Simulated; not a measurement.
# C_N in GaN by r²SCAN and HSE06

C on an N site (C_N) in GaN (F4̄3m), in a supercell of 54 atoms, run with r²SCAN and with HSE06, both on r²SCAN geometries. Chemical potentials are those of the pure elements in each functional. For N that is the N-rich limit. Other conditions shift all charge states alike, by an amount that depends on the compounds of C too. Each panel has its own valence edge at zero. The table lists the levels that lie inside the gap in both.

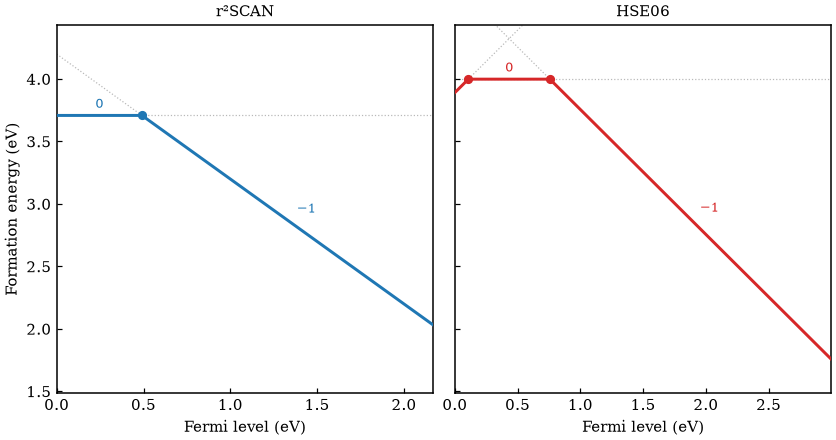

| level above the valence edge (eV) | r²SCAN | HSE06 |
| --- | --- | --- |
| ε(0/−1) | 0.49 | 0.76 |
| gap | 2.17 | 3.00 |

The gap opens from 2.17 eV in r²SCAN to 3.00 eV in HSE06. Through the gap the lowest state goes 0 → −1 in r²SCAN and +1 → 0 → −1 in HSE06. ε(0/−1) moves up by 0.27 eV, counted from each one's valence edge. Under these conditions the neutral defect costs 3.71 eV in r²SCAN and 4.00 eV in HSE06. Charge states from +1 to −1 were run. Charges whose carriers would sit in a band of the host aren't drawn. Levels within about 0.2 eV of a band edge can't be told from shallow ones in a cell of 54 atoms. Dotted lines continue the other charge states.

Values given without a source come from calculations.

Wall times in the study that this comes from, which may hold more runs than are used here, on shared hosts:

| run | level | formula | atoms | charge | k-mesh | cutoff | hardware | runs | wall time |
| --- | --- | --- | --- | --- | --- | --- | --- | --- | --- |
| cell relaxation | r2SCAN | GaN | 2 | 0 | 11×11×11 | 500 eV | 1 × NVIDIA GB200 (shared by up to 2 runs) with 32 threads of Arm Neoverse V2 | 1 | 1.7 s |
| SCF | r2SCAN | GaN | 2 to 54 | 0 | 1×1×1 to 11×11×11 | 500 eV | 1 × NVIDIA GB200 (shared by up to 2 runs) with 32 threads of Arm Neoverse V2 | 3 | 1.1 to 1.3 s each |
| relaxation of atoms | r2SCAN | Ga27CN26; GaN | 2 to 54 | -1 to +1 | 2×2×2 to 6×6×6 | 500 eV | 1 × NVIDIA GB200 (shared by up to 2 runs) with 32 threads of Arm Neoverse V2 | 3 | 2.2 to 12 s each |
| relaxation of atoms | r2SCAN, spin-polarised | Ga27CN26 | 54 | 0 to +1 | 2×2×2 | 500 eV | 1 × NVIDIA GB200 (shared by up to 2 runs) with 32 threads of Arm Neoverse V2 | 2 | 9.8 to 22 s each |
| SCF, from a saved state | r2SCAN | Ga27CN26 | 54 | -1 to +1 | 2×2×2 | 500 eV | 1 × NVIDIA GB200 (shared by up to 2 runs) with 32 threads of Arm Neoverse V2 | 2 | 2.3 to 2.5 s each |
| SCF and fields at the nuclei, from a saved state | r2SCAN, spin-polarised | Ga27CN26 | 54 | 0 to +1 | 2×2×2 | 500 eV | 1 × NVIDIA GB200 (shared by up to 2 runs) with 32 threads of Arm Neoverse V2 | 2 | 5.1 to 5.8 s each |
| SCF and bands | r2SCAN | GaN | 2 | 0 | 6×6×6 | 500 eV | 1 × NVIDIA GB200 (shared by up to 2 runs) with 32 threads of Arm Neoverse V2 | 1 | 1.5 s |
| place-levels (post-processing) | r2SCAN | Ga27CN26 | 54 | 0 | – | – | 32 threads of Arm Neoverse V2 | 1 | 0.23 s |
| SCF | HSE06 | Ga27CN26; GaN | 2 to 54 | -1 to +1 | 2×2×2 to 8×8×8 | 420 eV | 1 × NVIDIA GB200 (shared by up to 2 runs) with 32 threads of Arm Neoverse V2 | 4 | 5.4 to 24 s each |
| SCF and fields at the nuclei | HSE06, spin-polarised | Ga27CN26 | 54 | 0 to +1 | 2×2×2 | 420 eV | 1 × NVIDIA GB200 (shared by up to 2 runs) with 32 threads of Arm Neoverse V2 | 2 | 46 to 68 s each |
| place-levels (post-processing) | HSE06 | Ga27CN26 | 54 | 0 | – | – | 32 threads of Arm Neoverse V2 | 1 | 0.25 s |

Each time is that of one step. Some steps read the files of earlier runs, which need not all be listed here.
